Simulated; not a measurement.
# The alpha-Al2Se3 ferroelectric layer monolayer between two gates

Aim: charge, voltage and capacitance of the alpha-Al2Se3 ferroelectric layer monolayer in a field-effect set-up.

Method: plane-wave DFT, PBE-D3(BJ), built-in PAW.

### Step 1. The structure

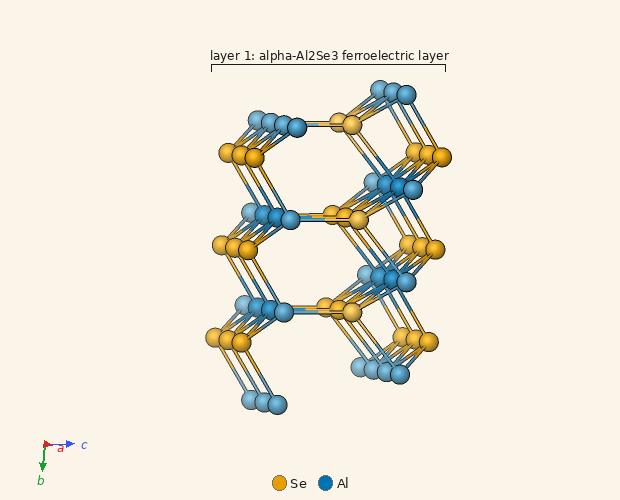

The starting structure, seen from the side, with the c axis across the page (selenium orange, aluminium blue). 2×2×1 cells are drawn. Some periodic images of atoms are drawn too.

The cell holds 5 atoms: 3 Se and 2 Al. Its edges and angles: a = 3.790 Å, b = 3.790 Å, c = 44.212 Å, α = 90.0°, β = 90.0°, γ = 120.0°. Vacuum lies along c.

### Step 2. Relaxing the slab

The starting cell is a guess, so the in-plane lattice and the atoms are relaxed first, with the slab cut off from its images along the normal.

Input file input.yaml:

```yaml
crystal:
  lattice:
    - [3.79, 0.0, 0.0]
    - [-1.895, 3.2822362803, 0.0]
    - [0.0, 0.0, 44.2121184616]
  atoms:
    - { symbol: Se, position: [0.0, 0.0, 0.4252227818] }
    - { symbol: Al, position: [0.3333333333, 0.6666666667, 0.453947641] }
    - { symbol: Se, position: [0.3333333333, 0.6666666667, 0.5084575826] }
    - { symbol: Al, position: [0.6666666667, 0.3333333333, 0.5465044269] }
    - { symbol: Se, position: [0.0, 0.0, 0.5747772182] }
  periodic: [true, true, false]
kpoints:
  mp_grid: { grid: [12, 12, 1] }
hamiltonian:
  xc: pbe
  dispersion: d3bj
scf:
  occupations: { method: fermi_dirac, width: 0.05 }
  convergence: { dr2_threshold: 1.0e-09 }
relax:
  f_tol: 0.004
  max_steps: 90
  cell: {}
output:
  write_potential: true
  write_density: true
  volumetric_format: npy
```

Started as:

```console
> dft run input.yaml --threads 4 --pin off --max-ram 16384MiB --backend cpu --events-out ev --progress --plain --runs-dir out
```

Numbers of over 12 decimals in the logs are rounded to 6 here.

Log:

```text
Warning: relax.cell: scf.convergence.dr2_threshold = 1e-9 eV is looser than the 1.81184051026e-10 eV advised for a relaxation that steers and ends on the stress (1e-10 eV for each atom of the cell: 5, times the square of relax.cell.stress_2d_tol = 0.05 N/m over 16.6 Å (the atoms' height at the walk's start and 5 Å past either face), 3.010e-2 GPa, over a crystal's default 0.05). What an SCF threshold leaves in a stress goes as its square root, and in the free energy as the threshold itself, and one threshold admits the most on a small cell: [figures from the program's tests cut] Set scf.convergence.dr2_threshold to 1.81184051026e-10 eV or tighter. [rest of the remark cut]
Engine: dft, aarch64-unknown-linux-gnu
Pseudopotentials: kind: paw
Pseudopotential: Se, paw, valence charge 16, recommended cutoff 420 eV (normal), Se.paw
Pseudopotential: Al, paw, valence charge 3, recommended cutoff 420 eV (normal), Al.paw
Functional definition: PBE
  parameter kappa = 0.804
  parameter beta = 0.066725
  exchange = pbe_x(kappa = kappa, mu = beta*pi^2/3)
  correlation = pbe_c(beta = beta)
Crystal: 5 atoms, lattice volume = 549.984 Å³
Basis set: ecut = 420 eV, 10755 PW (Γ), exchange–correlation on 54×54×600 points (8 copies of the dense FFT grid, shifted against one another)
Bands: 33, of which v1, the nominal top of the filled ones, is band 27 counted from 1 (26 counted from 0)
Symmetry: 6 space group operations
Space group: P3m1 (ITA 156), of the structure as read, at distance tolerance 8.2e-5 Å
k-points: 19 of 144 (time reversal used)
Non-local potential: Se, projectors of the file, l = 0: 2, l = 1: 2, l = 2: 3, l = 3: 1
Non-local potential: Al, projectors of the file, l = 0: 2, l = 1: 2, l = 2: 1
PAW form: soft (Blöchl's): semilocal exchange-correlation on the pseudo side does not see the compensation charge
PAW one-centre angular grid: Se, 590 points (default); XC on 64 Gauss nodes
PAW one-centre angular grid: Al, 110 points (default); XC on 64 Gauss nodes
Initial density: superposition of atomic densities (neutral atoms: chi_scale 0, normalization atom), corrected by the library's trained network
Initial wavefunctions: pseudopotential atomic-orbital guess
Functional: x = pbe(κ = 0.804, μ = 0.219515), c = pbe(β = 0.066725)
SCF iter   1: F=—  HF=-17487.480313 eV  |F-HF|=—  |Δ(HF+E_count)|=         —  Δρ=1.43e-3  dr2=3.06e-1  ethr=1.77e-3  ⟨swp⟩=13.7  Hψ=3976  notcnv=0
preconditioner: auto → Resta (q_TF=auto, 1.853 Å⁻¹)  ε∞=1.7  [insulator: Δε(μ)=1.759 eV  Ē_g=9.312 eV  σ=0.050 eV  W_gap=1.00  n_scr=26 (ndim 8)  ℏωp=7.8 eV  f_vac=0.765  D(μ)=0.00/eV (n_scr^D=0)  ε∞_Penn≈1.7  vacuum switching on, ρ_ref=6.3e-3 e/Å³]
SCF iter   2: F=—  HF=-17487.572637 eV  |F-HF|=—  |Δ(HF+E_count)|=   9.23e-2  Δρ=3.62e-3  dr2=1.50e0  ethr=5.67e-4  ⟨swp⟩=4.2  Hψ=1183  notcnv=0  defer=25  recentre
SCF iter   3: F=—  HF=-17487.447220 eV  |F-HF|=—  |Δ(HF+E_count)|=   1.25e-1  Δρ=3.93e-4  dr2=8.59e-3  ethr=5.67e-4  ⟨swp⟩=3.9  Hψ=1148  notcnv=0  defer=15
SCF iter   4: F=—  HF=-17487.445525 eV  |F-HF|=—  |Δ(HF+E_count)|=   1.70e-3  Δρ=2.31e-4  dr2=1.13e-3  ethr=1.59e-5  ⟨swp⟩=2.8  Hψ=1098  notcnv=0  defer=20
SCF iter   5: F=—  HF=-17487.445614 eV  |F-HF|=—  |Δ(HF+E_count)|=   8.90e-5  Δρ=8.94e-5  dr2=3.00e-4  ethr=2.09e-6  ⟨swp⟩=2.2  Hψ=832  notcnv=0  defer=20
SCF iter   6: F=—  HF=-17487.445602 eV  |F-HF|=—  |Δ(HF+E_count)|=   1.18e-5  Δρ=3.55e-5  dr2=2.92e-5  ethr=5.56e-7  ⟨swp⟩=2.0  Hψ=820  notcnv=0  defer=20
SCF iter   7: F=—  HF=-17487.445650 eV  |F-HF|=—  |Δ(HF+E_count)|=   4.82e-5  Δρ=1.29e-5  dr2=2.17e-6  ethr=5.41e-8  ⟨swp⟩=2.8  Hψ=908  notcnv=0  defer=20
SCF iter   8: F=—  HF=-17487.445635 eV  |F-HF|=—  |Δ(HF+E_count)|=   1.54e-5  Δρ=4.91e-6  dr2=1.37e-7  ethr=4.02e-9  ⟨swp⟩=2.8  Hψ=906  notcnv=0  defer=20
SCF iter   9: F=—  HF=-17487.445635 eV  |F-HF|=—  |Δ(HF+E_count)|=   2.83e-7  Δρ=1.12e-6  dr2=2.61e-8  ethr=2.53e-10  ⟨swp⟩=2.9  Hψ=965  notcnv=0  defer=20
SCF iter  10: F=—  HF=-17487.445635 eV  |F-HF|=—  |Δ(HF+E_count)|=   1.37e-9  Δρ=3.93e-7  dr2=1.48e-9  ethr=4.83e-11  ⟨swp⟩=3.0  Hψ=936  notcnv=0  defer=20
SCF iter  11: F=-17487.445635 eV  HF=-17487.445635 eV  |F-HF|=2.24e-9  |Δ(HF+E_count)|=   6.81e-9  Δρ=1.27e-7  dr2=1.05e-10  ethr=1.85e-12  ⟨swp⟩=10.7  Hψ=3887  notcnv=0
SCF 1 converged in 11 iterations: F = -17487.445635 eV  dr2 = 1.05e-10
  greatest PAW one-centre occupation: 1.000 electrons in one spin orbital (limit 2), on the Se atom at site 2 (counted from 0), in its partial waves of l = 2
relax step   1: F+E_penalty+E_count = -17487.44563481 eV  Δ(F+E_penalty+E_count) = +0.000e0 eV  max|allowed force component| = 1.137e0 eV/Å  Δτ_max = 0.0000 Å  P = -3.246 N/m  Ω = 549.984 Å³  fix = [c, alpha, beta]  reactions: c +0.000 N/m  (11 SCF iters, accepted)
Crystal: 5 atoms, lattice volume = 545.090 Å³
Basis set: ecut = 420 eV, 10707 PW (Γ), exchange–correlation on 54×54×600 points (8 copies of the dense FFT grid, shifted against one another)
Initial density: handed on by an earlier stage of this run
Initial wavefunctions: those handed on with the density
iter 1 solved again at ethr=2.62e-4 eV; its pass at ethr=3.10e-3 eV (dr2=1.41e-1 eV) is discarded
SCF iter   1: F=—  HF=-17487.662231 eV  |F-HF|=—  |Δ(HF+E_count)|=         —  Δρ=3.44e-3  dr2=1.45e-1  ethr=2.62e-4  ⟨swp⟩=2.4  Hψ=4264  notcnv=0
preconditioner: auto → Resta (q_TF=auto, 1.856 Å⁻¹)  ε∞=1.7  [insulator: Δε(μ)=1.781 eV  Ē_g=9.529 eV  σ=0.050 eV  W_gap=1.00  n_scr=26 (ndim 8)  ℏωp=7.8 eV  f_vac=0.773  D(μ)=0.00/eV (n_scr^D=0)  ε∞_Penn≈1.7  vacuum switching on, ρ_ref=6.6e-3 e/Å³]
SCF iter   2: F=—  HF=-17487.668631 eV  |F-HF|=—  |Δ(HF+E_count)|=   6.40e-3  Δρ=2.24e-3  dr2=2.94e-1  ethr=2.62e-4  ⟨swp⟩=4.8  Hψ=1758  notcnv=0  defer=22
SCF iter   3: F=—  HF=-17487.644727 eV  |F-HF|=—  |Δ(HF+E_count)|=   2.39e-2  Δρ=1.50e-3  dr2=4.62e-2  ethr=2.62e-4  ⟨swp⟩=4.5  Hψ=1108  notcnv=0  defer=24
SCF iter   4: F=—  HF=-17487.639746 eV  |F-HF|=—  |Δ(HF+E_count)|=   4.98e-3  Δρ=7.50e-4  dr2=4.28e-3  ethr=8.56e-5  ⟨swp⟩=2.8  Hψ=1047  notcnv=0  defer=23
SCF iter   5: F=—  HF=-17487.639422 eV  |F-HF|=—  |Δ(HF+E_count)|=   3.24e-4  Δρ=2.05e-4  dr2=2.08e-4  ethr=7.93e-6  ⟨swp⟩=2.5  Hψ=859  notcnv=0  defer=23
SCF iter   6: F=—  HF=-17487.639458 eV  |F-HF|=—  |Δ(HF+E_count)|=   3.56e-5  Δρ=7.29e-5  dr2=4.74e-5  ethr=3.86e-7  ⟨swp⟩=2.9  Hψ=955  notcnv=0  defer=23
SCF iter   7: F=—  HF=-17487.639561 eV  |F-HF|=—  |Δ(HF+E_count)|=   1.04e-4  Δρ=1.85e-5  dr2=2.37e-6  ethr=8.78e-8  ⟨swp⟩=3.0  Hψ=950  notcnv=0  defer=23
[...]
SCF iter   1: F=—  HF=-17487.655915 eV  |F-HF|=—  |Δ(HF+E_count)|=         —  Δρ=6.20e-4  dr2=4.10e-3  ethr=7.24e-6  ⟨swp⟩=3.1  Hψ=4129  notcnv=0
preconditioner: auto → Resta (q_TF=auto, 1.860 Å⁻¹)  ε∞=1.7  [insulator: Δε(μ)=1.569 eV  Ē_g=9.566 eV  σ=0.050 eV  W_gap=1.00  n_scr=26 (ndim 8)  ℏωp=7.8 eV  f_vac=0.772  D(μ)=0.00/eV (n_scr^D=0)  ε∞_Penn≈1.7  vacuum switching on, ρ_ref=6.6e-3 e/Å³]
SCF iter   2: F=—  HF=-17487.655511 eV  |F-HF|=—  |Δ(HF+E_count)|=   4.04e-4  Δρ=3.11e-4  dr2=4.34e-3  ethr=7.24e-6  ⟨swp⟩=2.9  Hψ=971  notcnv=0
SCF iter   3: F=—  HF=-17487.655303 eV  |F-HF|=—  |Δ(HF+E_count)|=   2.08e-4  Δρ=2.68e-4  dr2=2.63e-3  ethr=7.24e-6  ⟨swp⟩=3.4  Hψ=977  notcnv=0
SCF iter   4: F=—  HF=-17487.655063 eV  |F-HF|=—  |Δ(HF+E_count)|=   2.40e-4  Δρ=1.40e-4  dr2=2.44e-4  ethr=4.87e-6  ⟨swp⟩=1.7  Hψ=718  notcnv=0
SCF iter   5: F=—  HF=-17487.655039 eV  |F-HF|=—  |Δ(HF+E_count)|=   2.38e-5  Δρ=4.42e-5  dr2=1.61e-5  ethr=4.51e-7  ⟨swp⟩=2.7  Hψ=907  notcnv=0
SCF iter   6: F=—  HF=-17487.655145 eV  |F-HF|=—  |Δ(HF+E_count)|=   1.06e-4  Δρ=1.83e-5  dr2=2.00e-6  ethr=2.99e-8  ⟨swp⟩=2.9  Hψ=908  notcnv=0
SCF iter   7: F=—  HF=-17487.655130 eV  |F-HF|=—  |Δ(HF+E_count)|=   1.53e-5  Δρ=4.59e-6  dr2=8.99e-8  ethr=3.70e-9  ⟨swp⟩=2.9  Hψ=930  notcnv=0
SCF iter   8: F=—  HF=-17487.655130 eV  |F-HF|=—  |Δ(HF+E_count)|=   9.30e-8  Δρ=1.31e-6  dr2=8.01e-9  ethr=1.66e-10  ⟨swp⟩=3.1  Hψ=990  notcnv=0
SCF iter   9: F=-17487.655130 eV  HF=-17487.655130 eV  |F-HF|=6.73e-10  |Δ(HF+E_count)|=   1.08e-8  Δρ=2.71e-7  dr2=4.35e-10  ethr=1.85e-12  ⟨swp⟩=9.4  Hψ=4587  notcnv=0
SCF 3 converged in 9 iterations: F = -17487.655130 eV  dr2 = 4.35e-10
relax step   3: F+E_penalty+E_count = -17487.65512982 eV  Δ(F+E_penalty+E_count) = -1.558e-2 eV  max|allowed force component| = 1.531e-1 eV/Å  Δτ_max = 0.0253 Å  P = -0.146 N/m  Ω = 538.154 Å³  energy of the carried Pulay correction = +3.229e-4 eV  fix = [c, alpha, beta]  reactions: c -0.000 N/m  (9 SCF iters, accepted)
[...]
relax step   4: F+E_penalty+E_count = -17487.65634121 eV  Δ(F+E_penalty+E_count) = -1.211e-3 eV  max|allowed force component| = 1.590e-2 eV/Å  Δτ_max = 0.0079 Å  P = -0.012 N/m  Ω = 536.441 Å³  energy of the carried Pulay correction = +3.702e-4 eV  fix = [c, alpha, beta]  reactions: c -0.000 N/m  (8 SCF iters, accepted)
[...]
relax step   5: F+E_penalty+E_count = -17487.65639253 eV  Δ(F+E_penalty+E_count) = -5.132e-5 eV  max|allowed force component| = 2.655e-3 eV/Å  Δτ_max = 0.0031 Å  P = -0.009 N/m  Ω = 536.254 Å³  energy of the carried Pulay correction = +3.754e-4 eV  fix = [c, alpha, beta]  reactions: c -0.000 N/m  (7 SCF iters, accepted)
Initial wavefunctions: pseudopotential atomic-orbital guess (no wavefunctions were taken with the density)
iter 1 solved again at ethr=1.03e-6 eV; its pass at ethr=3.10e-3 eV (dr2=5.57e-4 eV) is discarded
SCF iter   1: F=—  HF=-17487.655966 eV  |F-HF|=—  |Δ(HF+E_count)|=         —  Δρ=6.70e-6  dr2=8.51e-8  ethr=1.03e-6  ⟨swp⟩=5.1  Hψ=6134  notcnv=0
eigensolver tolerance schedule: the retry pair's looser diagonalisation over-reported the residual by 6551.88 of it (diagonalisation noise at an unbounded share of the residual, at the tolerance the schedule requests for it); recorded, not acted on — ethr = c·dr2/N_el stays at c = 1.0e-1
preconditioner: auto → Resta (q_TF=auto, 1.861 Å⁻¹)  ε∞=1.7  [insulator: Δε(μ)=1.633 eV  Ē_g=9.583 eV  σ=0.050 eV  W_gap=1.00  n_scr=26 (ndim 8)  ℏωp=7.9 eV  f_vac=0.772  D(μ)=0.00/eV (n_scr^D=0)  ε∞_Penn≈1.7  vacuum switching on, ρ_ref=6.7e-3 e/Å³]
SCF iter   2: F=—  HF=-17487.656046 eV  |F-HF|=—  |Δ(HF+E_count)|=   8.04e-5  Δρ=3.65e-6  dr2=1.47e-7  ethr=1.58e-10  ⟨swp⟩=5.1  Hψ=2083  notcnv=0
SCF iter   3: F=—  HF=-17487.656046 eV  |F-HF|=—  |Δ(HF+E_count)|=   5.13e-8  Δρ=2.46e-6  dr2=2.06e-7  ethr=1.58e-10  ⟨swp⟩=2.5  Hψ=809  notcnv=0
SCF iter   4: F=—  HF=-17487.656046 eV  |F-HF|=—  |Δ(HF+E_count)|=   2.96e-9  Δρ=1.32e-6  dr2=1.24e-8  ethr=1.58e-10  ⟨swp⟩=2.8  Hψ=805  notcnv=0
SCF iter   5: F=-17487.656046 eV  HF=-17487.656046 eV  |F-HF|=1.58e-9  |Δ(HF+E_count)|=   8.09e-9  Δρ=5.66e-7  dr2=6.44e-10  ethr=1.85e-12  ⟨swp⟩=15.1  Hψ=5126  notcnv=0
SCF 6 converged in 5 iterations: F = -17487.656046 eV  dr2 = 6.44e-10
relax step   6: F+E_penalty+E_count = -17487.65604609 eV  Δ(F+E_penalty+E_count) = +3.464e-4 eV  max|allowed force component| = 2.662e-3 eV/Å  Δτ_max = 0.0000 Å  P = -0.012 N/m  Ω = 536.254 Å³  fix = [c, alpha, beta]  reactions: c -0.000 N/m  stress off target by 1.22e-2 N/m on what of the cell is left free  SCF on the basis re-selected at this cell (its energy is not comparable with the rows above)  (5 SCF iters)
basis re-selected at this cell: Δ(F+E_penalty+E_count) = +3.464e-4 eV, ΔP = -0.003 N/m vs the last step (what re-selecting the basis moved, of the pressure what is left beyond the Pulay correction that the steps carried, after the strain that the cell walked since its last selection, with what the two solves' SCF thresholds leave and, on support functions, any second-order correction that the steps lacked; it is no m [...]
SCF converged after 5 iterations
Free energy (F): -17487.656046 eV
Harris-Foulkes:  -17487.656046 eV  (|F-HF|=1.58e-9)
Internal energy: -17487.656046 eV  (E = F + TS)
E sigma→0 (E₀):  -17487.656046 eV
Entropy (-TS):   -0.000000 eV (-0.000 meV/atom)
Fermi energy:    -4.686951 eV
--- Per-component energies (eV) ---
  E_band       = -1836.954907
  E_kinetic    = 404.666287
  E_local      = -184751.443430  (includes V_loc(G=0)·N_el)
  E_nonlocal   = -1768.833113
  E_hartree    = 91990.638755
  E_xc         = -393.634003
  E_vxc        = -354.504407  (∫ρ·V_xc dr)
  E_paw        = -6667.217496  (= ΣΔE_a)
  E_vpaw       = 651.885085  (= ΣTr[D̂ρ^β])
  E_aug_tail   = -0.001780  (compensation charges beyond the density's cutoff)
  E_ewald      = 83699.490974
  E_disp       = -1.322240  (pairwise vdW)
  E_smearing   = -0.000000  (= −TS)
  E_closure    = 0.000000  (closes the sum)
  Σ components = -17487.656046   (vs F -17487.656046, Δ=0.00e0)
--- Forces (eV/Å), atoms counted from 1 ---
  atom   1  Se     0.00000000    -0.00000000     0.00044880
  atom   2  Al     0.00000000     0.00000000    -0.00266303
  atom   3  Se    -0.00000000    -0.00000000     0.00129243
  atom   4  Al     0.00000000    -0.00000000     0.00141771
  atom   5  Se    -0.00000000     0.00000000    -0.00050322
  max |Σ_I F_I| component: 7.31e-6 eV/Å
--- 2D stress c σ (N/m, compression-positive) ---
       -0.012230       0.000000      -0.000000
        0.000000      -0.012230       0.000000
       -0.000000       0.000000      -0.000000
  P = ½ c Tr σ = -0.0122 N/m
--- Band table (eV; the first three rows and the last of 19) ---
  k-point 0: bands = [... 23 lower, -6.0080, -6.0080, -5.5740, -5.5740, -3.6866, -2.3992, -1.5063, -1.2797, ... 2 higher]
  k-point 1: bands = [... 23 lower, -6.3852, -6.2054, -5.9155, -5.5276, -3.2695, -2.0409, -1.5498, -1.0688, ... 2 higher]
  k-point 2: bands = [... 23 lower, -6.7670, -6.5773, -6.3545, -5.5506, -2.8107, -2.0628, -1.5809, -0.8438, ... 2 higher]
  k-point 18: bands = [... 23 lower, -8.3653, -8.1979, -7.5304, -5.9594, -3.4106, -2.3187, -0.7860, -0.7524, ... 2 higher]
  the weakly bound empty levels are not read free of the cell's end (no_gap_told)
--- Relaxed structure (5 steps of the walk, 5 accepted, 1 SCFs on fresh bases) ---
  F+E_penalty+E_count = -17487.65604609 eV   max|allowed force component| = 2.662e-3 eV/Å   (the final SCF, on the basis selected at the relaxed cell)
  cell:  # Å, volume = 536.2539 Å³
    - [3.742392, -3.523712325948956e-18, 0]
    - [-1.871196, 3.241006, 0]
    - [0, 0, 44.2121184616]
  atoms:
    - { symbol: Se, position: [-1.4802973661453342e-17, -3.3306690739077814e-17, 0.429973] }
    - { symbol: Al, position: [0.333333, 0.666667, 0.455801] }
    - { symbol: Se, position: [0.333333, 0.666667, 0.508088] }
    - { symbol: Al, position: [0.666667, 0.333333, 0.543603] }
    - { symbol: Se, position: [-1.4802973661453342e-17, -3.3306690739077814e-17, 0.571445] }
```

Elapsed: 55 s, on 4 threads of Arm Neoverse V1, shared host; peak memory 0.91 GiB.

The steps of the relaxation:

```csv
step,energy less that of the first step (eV),largest force component (eV/Å),volume (Å³)
1,0.0000,1.1365,549.98
2,-0.1939,0.4053,545.09
3,-0.2095,0.1531,538.15
4,-0.2107,0.0159,536.44
5,-0.2108,0.0027,536.25
6*,-0.2104,0.0027,536.25
```

Relaxation steps marked * repeat the geometry before them on a plane-wave basis chosen anew for their cell, so energy and pressure can jump there.

Forces are held to the 6 operations that the run works with; a distortion that breaks them can't arise in this run.

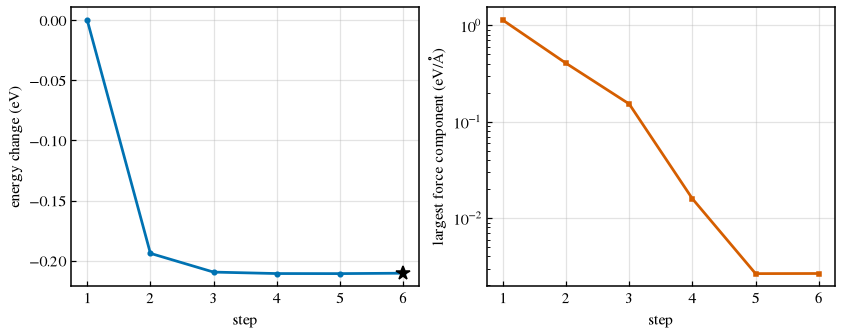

Energy and largest force along the relaxation. Stars mark steps on a basis chosen anew.

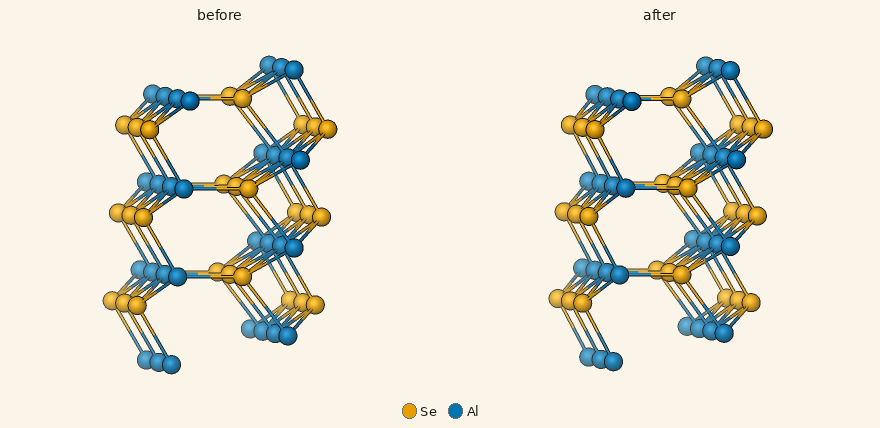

Before and after, at one scale.

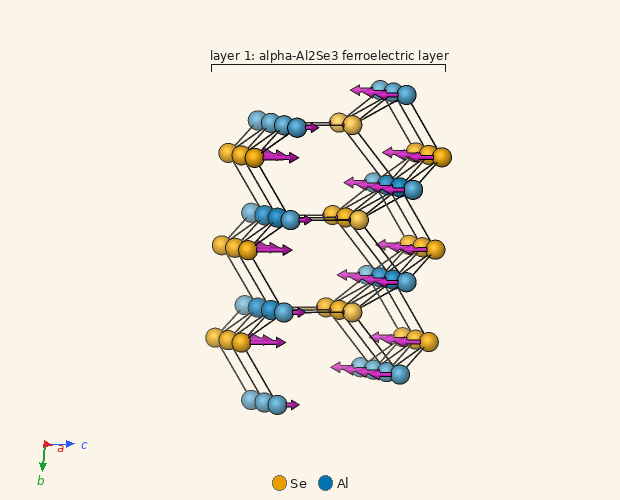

Displacements in the relaxation, exaggerated, measured against the changing cell; the longest in the cell stands for 0.21 Å. 2×2×1 cells are drawn. Some periodic images of atoms are drawn too.

| cell as run | before | after | change |
| --- | --- | --- | --- |
| a (Å) | 3.790 | 3.742 | -1.3 % |
| b (Å) | 3.790 | 3.742 | -1.3 % |

The atoms that moved most (Å, along periodic axes as changes of fractional coordinates times the final cell, across vacuum about the mean position):

```csv
atom,dx,dy,dz,length
Se1,0.000,0.000,0.210,0.210
Se5,0.000,0.000,-0.147,0.147
Al4,0.000,0.000,-0.128,0.128
Al2,0.000,0.000,0.082,0.082
Se3,0.000,0.000,-0.016,0.016
```

Final coordinates:

```xyz
5
Lattice="3.7424 0.0000 0.0000 -1.8712 3.2410 0.0000 0.0000 0.0000 44.2121" Properties=species:S:1:pos:R:3
Se    0.0000    0.0000   19.0100
Al    0.0000    2.1607   20.1519
Se    0.0000    2.1607   22.4637
Al    1.8712    1.0803   24.0338
Se    0.0000    0.0000   25.2648
```

The lattice constant a goes from 3.790 to 3.742 Å.

(Continued in part 2 of 3.)

[Logs are printed without paths, hosts, clocks, repeated set-up lines and the standing remarks that a program may print on its own settings, such as how far it seeks lower states.]

[Hosts, paths, dates, database ids (printed as entryN), source tags and the programs' standing remarks are cut or masked in the printed files.]

[Maps of the electrostatic potential energy from the program leave out the sawtooth potential of an applied field or a dipole correction, so their vacuum need not be flat; planar profiles and work functions include it.]
